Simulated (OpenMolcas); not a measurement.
**CH2N (SMILES [CH]=N), step by step**

We compute a single-point energy (UHF/STO-3G), then the energy (CASSCF(3,3)/STO-3G), then a single-point energy (CASPT2(3,3)/STO-3G), then the energy (SC-NEVPT2(3,3)/STO-3G), then the energy (MRCI(3,3)/STO-3G) of CH2N. 

The results are computed with OpenMolcas 26.06.

### Step 1. The structure to begin with

The species is CH2N (4 atoms), meant as a doublet with charge 0. SMILES: `[CH]=N`. The C1–H3 distance was set to 1.351 Å, away from the relaxed value.

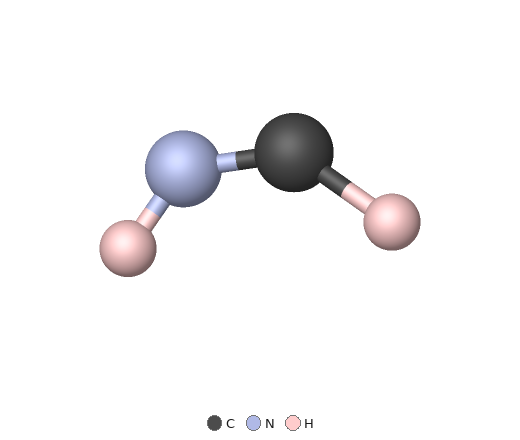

Viewed from a chosen angle; carbon dark grey, nitrogen light blue, hydrogen pink.

### Step 2. The energy at UHF/STO-3G (run 1)

File step1.input:

```
>>> EXPORT MOLCAS_PRINT=2
&GATEWAY
BasLib=$CurrDir
BasisSet
C.STO-3G....
C1 0.516836 -0.013604 0.427007 angstrom
End of Basis
BasisSet
N.STO-3G....
N2 0.378906 0.825916 -0.432853 angstrom
End of Basis
BasisSet
H.STO-3G....
H3 -0.141410 -1.107130 0.869550 angstrom
H4 -0.359354 0.950966 -1.129233 angstrom
End of Basis
&SEWARD
&SCF
UHF
Spin=2
Scramble=0.25
PrOrbitals=1 1
```

The basis set STO-3G is read from a file made from the Basis Set Exchange's data (not shown).

Command:

```
$ export MOLCAS_MEM=1860
$ pymolcas step1.input > step1.log
```

Standard output:

```text
--- Start Module: gateway ---
[...]
--- Stop Module: gateway /rc=_RC_ALL_IS_WELL_ ---
--- Start Module: seward ---
[...]
      Basis functions           12
--- Stop Module: seward /rc=_RC_ALL_IS_WELL_ ---
--- Start Module: scf ---
[...]
       Convergence after  19 Iterations
[...]
::    Total SCF energy                                -92.1398741392
[...]
      Total spin, S                                     0.5766391338
[...]
      Total electronic charge=   15.000000
      Total            charge=   -0.000000
[...]
      Dipole Moment (debye):
      Origin of the operator (angstrom)=    0.3927    0.4013   -0.0428
                   X= -1.4851E+00               Y= -8.8719E-01               Z= -3.9177E-01           Total=  1.7737E+00
      Quadrupole Moment (debye*angstrom):
[...]
--- Stop Module: scf /rc=_RC_ALL_IS_WELL_ ---
[...]
```

Run time: 1.9 s. Hardware: 1 thread of Arm Neoverse V1, shared host; peak memory 0.37 GiB.

### Step 3. The energy at CASSCF(3,3)/STO-3G (run 2)

File step2.input:

```
&GATEWAY
  BasLib=$CurrDir
  BasisSet
  C.STO-3G....
  C1 0.516836 -0.013604 0.427007 angstrom
  End of Basis
  BasisSet
  N.STO-3G....
  N2 0.378906 0.825916 -0.432853 angstrom
  End of Basis
  BasisSet
  H.STO-3G....
  H3 -0.141410 -1.107130 0.869550 angstrom
  H4 -0.359354 0.950966 -1.129233 angstrom
  End of Basis

&SEWARD

&RASSCF
  FileOrb=$CurrDir/step1.UnaOrb
  Spin=2
  Nactel=3 0 0
  Inactive=6
  Ras2=3
  OrbListing=Nothing
  OrbAppear=Compact
```

The basis set STO-3G is read from a file made from the Basis Set Exchange's data (not shown).

Command:

```
$ export MOLCAS_MEM=1860
$ pymolcas step2.input > step2.log
```

Standard output:

```text
--- Start Module: gateway ---
[...]
--- Stop Module: gateway /rc=_RC_ALL_IS_WELL_ ---
--- Start Module: seward ---
[...]
      Basis functions           12
--- Stop Module: seward /rc=_RC_ALL_IS_WELL_ ---
--- Start Module: rasscf ---
[...]
      Number of active orbitals                  3
[...]
      Spin quantum number                      0.5
[...]
      Active orbitals                            3
[...]
      Number of CSFs                             8
[...]
      Number of root(s) required                 1
[...]
      Convergence after 12 iterations
[...]
      printout of CI-coefficients larger than  0.05 for root  1
      energy=     -92.173302
      conf/sym  111     Coeff  Weight
             1  2u0  -0.97274 0.94622
             4  udu  -0.08167 0.00667
             8  0u2  -0.21186 0.04489
      Natural orbitals and occupation numbers for root  1
      sym 1:   1.901333   1.000000   0.098667
      ************************************************************************************************************************
      *                                                    Final results                                                     *
[...]
::    RASSCF root number  1 Total energy:    -92.17330214
[...]
      Total electronic charge=   15.000000
      Total            charge=   -0.000000
[...]
      Dipole Moment (debye):
      Origin of the operator (angstrom)=    0.3927    0.4013   -0.0428
                   X= -1.5099E+00               Y= -8.0172E-01               Z= -4.8773E-01           Total=  1.7778E+00
      Quadrupole Moment (debye*angstrom):
[...]
--- Stop Module: rasscf /rc=_RC_ALL_IS_WELL_ ---
[...]
```

Wall time 1.9 s (1 thread of Arm Neoverse V1, shared host); peak memory 0.37 GiB.

### Step 4. A single-point energy at CASPT2(3,3)/STO-3G (run 3)

File step3.inp:

```
&GATEWAY
  BasLib
  $CurrDir
  BasisSet
  C.STO-3G....
  C1 0.516836 -0.013604 0.427007 angstrom
  End of Basis
  BasisSet
  N.STO-3G....
  N2 0.378906 0.825916 -0.432853 angstrom
  End of Basis
  BasisSet
  H.STO-3G....
  H3 -0.141410 -1.107130 0.869550 angstrom
  H4 -0.359354 0.950966 -1.129233 angstrom
  End of Basis

&SEWARD

&RASSCF
  FileOrb
  $CurrDir/step2.RasOrb
  Spin
  2
  Nactel
  3 0 0
  Inactive
  6
  Ras2
  3
  OrbListing
  Nothing
  OrbAppear
  Compact

&CASPT2
  Imaginary
  0.1
  Frozen
  2
```

The basis set STO-3G is read from a file made from the Basis Set Exchange's data (not shown).

Command:

```
$ export MOLCAS_MEM=1860
$ pymolcas step3.inp > step3.log
```

Standard output:

```text
--- Start Module: gateway ---
[...]
--- Stop Module: gateway /rc=_RC_ALL_IS_WELL_ ---
[...]
      Basis functions           12
[...]
--- Start Module: rasscf ---
[...]
      Number of active orbitals                  3
[...]
      Spin quantum number                      0.5
[...]
      Active orbitals                            3
[...]
      Number of CSFs                             8
[...]
      Number of root(s) required                 1
[...]
      Convergence after  4 iterations
[...]
      printout of CI-coefficients larger than  0.05 for root  1
      energy=     -92.173302
      conf/sym  111     Coeff  Weight
             1  2u0  -0.97274 0.94622
             4  udu  -0.08167 0.00667
             8  0u2  -0.21186 0.04488
      Natural orbitals and occupation numbers for root  1
      sym 1:   1.901337   1.000000   0.098663
      ************************************************************************************************************************
      *                                                    Final results                                                     *
[...]
::    RASSCF root number  1 Total energy:    -92.17330214
[...]
      Total electronic charge=   15.000000
      Total            charge=   -0.000000
[...]
      Dipole Moment (debye):
      Origin of the operator (angstrom)=    0.3927    0.4013   -0.0428
                   X= -1.5099E+00               Y= -8.0174E-01               Z= -4.8768E-01           Total=  1.7778E+00
      Quadrupole Moment (debye*angstrom):
[...]
--- Stop Module: rasscf /rc=_RC_ALL_IS_WELL_ ---
--- Start Module: caspt2 ---
[...]
 ###    WARNING: User changed nr of frozen orbitals.                         ###
 ###############################################################################
[...]
      E2 (Variational):          -0.0841070941
      Total energy:             -92.2574092365
[...]
      Reference weight:           0.96229
[...]
::    CASPT2 Root  1     Total energy:    -92.25740924
[...]
--- Stop Module: caspt2 /rc=_RC_ALL_IS_WELL_ ---
[...]
```

Wall time 1.9 s (1 thread of Arm Neoverse V1, shared host); peak memory 0.37 GiB.

### Step 5. A single-point energy at SC-NEVPT2(3,3)/STO-3G (run 4)

File step4.input:

```
* CH2N NEVPT2

&GATEWAY
 BasLib=$CurrDir
 BasisSet
 C.STO-3G....
 C1 0.516836 -0.013604 0.427007 angstrom
 End of Basis
 BasisSet
 N.STO-3G....
 N2 0.378906 0.825916 -0.432853 angstrom
 End of Basis
 BasisSet
 H.STO-3G....
 H3 -0.141410 -1.107130 0.869550 angstrom
 H4 -0.359354 0.950966 -1.129233 angstrom
 End of Basis

&SEWARD

&RASSCF
 FileOrb=$CurrDir/step2.RasOrb
 Spin=2
 Nactel=3 0 0
 Inactive=6
 Ras2=3
 OrbListing=Nothing
 OrbAppear=Compact

&CASPT2
 SC-NEVPT2
 Frozen=2
```

The basis set STO-3G is read from a file made from the Basis Set Exchange's data (not shown).

Command:

```
$ export MOLCAS_MEM=1860
$ pymolcas step4.input > step4.log
```

Standard output:

```text
--- Start Module: gateway ---
[...]
--- Stop Module: gateway /rc=_RC_ALL_IS_WELL_ ---
[...]
      Basis functions           12
[...]
--- Start Module: rasscf ---
[...]
      Number of active orbitals                  3
[...]
      Spin quantum number                      0.5
[...]
      Active orbitals                            3
[...]
      Number of CSFs                             8
[...]
      Number of root(s) required                 1
[...]
      Convergence after  4 iterations
[...]
      printout of CI-coefficients larger than  0.05 for root  1
      energy=     -92.173302
      conf/sym  111     Coeff  Weight
             1  2u0  -0.97274 0.94622
             4  udu  -0.08167 0.00667
             8  0u2  -0.21186 0.04488
      Natural orbitals and occupation numbers for root  1
      sym 1:   1.901337   1.000000   0.098663
      ************************************************************************************************************************
      *                                                    Final results                                                     *
[...]
::    RASSCF root number  1 Total energy:    -92.17330214
[...]
      Total electronic charge=   15.000000
      Total            charge=   -0.000000
[...]
      Dipole Moment (debye):
      Origin of the operator (angstrom)=    0.3927    0.4013   -0.0428
                   X= -1.5099E+00               Y= -8.0174E-01               Z= -4.8768E-01           Total=  1.7778E+00
      Quadrupole Moment (debye*angstrom):
[...]
--- Stop Module: rasscf /rc=_RC_ALL_IS_WELL_ ---
--- Start Module: caspt2 ---
[...]
 ###    WARNING: User changed nr of frozen orbitals.                         ###
 ###############################################################################
[...]
      E2 (Variational):          -0.0852989209
[...]
      E2 (Variational):          -0.0848239275
      Total energy:             -92.2581260700
[...]
      Reference weight:           0.96178
[...]
::    SC-NEVPT2 Root  1     Total energy:    -92.25812607
[...]
--- Stop Module: caspt2 /rc=_RC_ALL_IS_WELL_ ---
[...]
```

Wall time 1.9 s (1 thread of Arm Neoverse V1, shared host); peak memory 0.37 GiB.

### Step 6. A single-point energy at MRCI(3,3)/STO-3G (run 5)

File step5.inp:

```
&GATEWAY
 BASLIB = $CurrDir
 BASISSET
 C.STO-3G....
 C1 0.516836 -0.013604 0.427007 angstrom
 End of Basis
 BASISSET
 N.STO-3G....
 N2 0.378906 0.825916 -0.432853 angstrom
 End of Basis
 BASISSET
 H.STO-3G....
 H3 -0.141410 -1.107130 0.869550 angstrom
 H4 -0.359354 0.950966 -1.129233 angstrom
 End of Basis

&SEWARD

&RASSCF
 FILEORB = $CurrDir/step2.RasOrb
 SPIN = 2
 NACTEL = 3 0 0
 INACTIVE = 6
 RAS2 = 3
 ORBLISTING = Nothing
 ORBAPPEAR = Compact

&MOTRA
 LUMORB
 FROZEN = 2

&GUGA
 ELECTRONS = 11
 SPIN = 2
 INACTIVE = 4
 ACTIVE = 3
 CIALL = 1

&MRCI
 SDCI
```

The basis set STO-3G is read from a file made from the Basis Set Exchange's data (not shown).

Command:

```
$ export MOLCAS_MEM=1860
$ pymolcas step5.inp > step5.log
```

Standard output:

```text
--- Start Module: gateway ---
[...]
--- Stop Module: gateway /rc=_RC_ALL_IS_WELL_ ---
[...]
      Basis functions           12
[...]
      Number of active orbitals                  3
[...]
      Spin quantum number                      0.5
[...]
      Active orbitals                            3
[...]
      Number of CSFs                             8
[...]
      Number of root(s) required                 1
[...]
      Convergence after  4 iterations
[...]
      printout of CI-coefficients larger than  0.05 for root  1
      energy=     -92.173302
      conf/sym  111     Coeff  Weight
             1  2u0  -0.97274 0.94622
             4  udu  -0.08167 0.00667
             8  0u2  -0.21186 0.04488
      Natural orbitals and occupation numbers for root  1
      sym 1:   1.901337   1.000000   0.098663
      ************************************************************************************************************************
      *                                                    Final results                                                     *
[...]
::    RASSCF root number  1 Total energy:    -92.17330214
[...]
      Dipole Moment (debye):
      Origin of the operator (angstrom)=    0.3927    0.4013   -0.0428
                   X= -1.5099E+00               Y= -8.0174E-01               Z= -4.8768E-01           Total=  1.7778E+00
      Quadrupole Moment (debye*angstrom):
[...]
      *** WARNING: Default frozen orbitals is overwritten by user input.
      *** Default values:   2
[...]
--- Start Module: guga ---
[...]
--- Stop Module: guga /rc=_RC_ALL_IS_WELL_ ---
--- Start Module: mrci ---
[...]
       (But an ACPF correction will be computed)
       USE THE DEFAULT ACPF G-VALUE GFAC=  0.18181818181818182
[...]
                      CI ENERGY:   -92.28267552
[...]
                ACPF CORRECTION:    -0.00760904
[...]
      Total electronic charge=   15.000000
      Total            charge=    0.000000
[...]
     ACPF CORRECTION:     -0.00760904
[...]
  CI State   1     Total energy:    -92.28267552     QDav:     -0.00944597     QACPF:     -0.00760904
[...]
--- Stop Module: mrci /rc=_RC_ALL_IS_WELL_ ---
[...]
```

It took 2.1 s on 1 thread of Arm Neoverse V1, shared host; peak memory 0.37 GiB.

### Step 7. Results

| quantity | value |
| --- | --- |
| run 1, UHF/STO-3G: total energy | -92.13987 Eh |
| run 1, UHF/STO-3G: dipole moment | 1.77 D |
| run 1, UHF/STO-3G: HOMO energy (highest over α and β) | -7.05 eV |
| run 1, UHF/STO-3G: LUMO energy (lowest over α and β) | 7.42 eV |
| run 1, UHF/STO-3G: ⟨S²⟩ | 0.909 |
| run 2, CASSCF(3,3)/STO-3G: total energy | -92.17330 Eh |
| run 2, CASSCF(3,3)/STO-3G: dipole moment (CASSCF density) | 1.78 D |
| run 3, CASPT2(3,3)/STO-3G: total energy | -92.25741 Eh |
| run 3, CASPT2(3,3)/STO-3G: dipole moment (CASSCF density) | 1.78 D |
| run 4, SC-NEVPT2(3,3)/STO-3G: total energy | -92.25813 Eh |
| run 4, SC-NEVPT2(3,3)/STO-3G: dipole moment (CASSCF density) | 1.78 D |
| run 5, MRCI(3,3)/STO-3G: total energy | -92.28268 Eh |
| run 5, MRCI(3,3)/STO-3G: dipole moment (CASSCF density) | 1.78 D |

In words: ⟨S²⟩ (run 1, UHF/STO-3G) is 0.91 where a pure doublet has 0.75: the reference is spin-contaminated. Mulliken charges (run 1, UHF/STO-3G) run from -0.35 on N2 to +0.20 on H4. Mulliken charges (run 2, CASSCF(3,3)/STO-3G) run from -0.33 on N2 to +0.20 on H4. Mulliken charges (run 3, CASPT2(3,3)/STO-3G) of the CASSCF density run from -0.33 on N2 to +0.20 on H4. Mulliken charges (run 4, SC-NEVPT2(3,3)/STO-3G) of the CASSCF density run from -0.33 on N2 to +0.20 on H4; they depend strongly on the basis. Mulliken charges (run 5, MRCI(3,3)/STO-3G) of the CASSCF density run from -0.33 on N2 to +0.20 on H4; they depend strongly on the basis.
